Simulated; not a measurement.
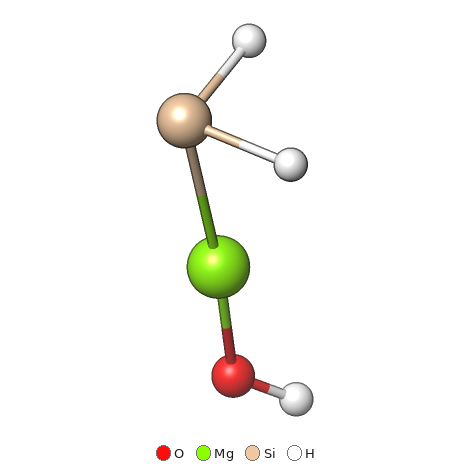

(Drawn from a calculation with the program.)

A ball-and-stick model of a molecule.

State: charge −1, singlet.

Question: What is the molecular formula?

Answer: H3MgOSi(-), 6 atoms: 3 hydrogen, 1 magnesium, 1 oxygen and 1 silicon.

Question: Name some functional groups or characteristic bonds that it holds.

Answer: Among them: Si–H bond.

Question: Count the bonded pairs by element.

Answer: 2 Si–H, 1 Mg–O, 1 Mg–Si, 1 O–H.

Question: Write the SMILES.

Answer: [OH][Mg][SiH2-]

The PBE0-D4/def2-TZVPD relaxation behind this (6 atoms in its input) took 59 s of wall time on 2 threads of Intel Xeon Platinum 8259CL. The host was shared, so the time is rough. The program was a development build.
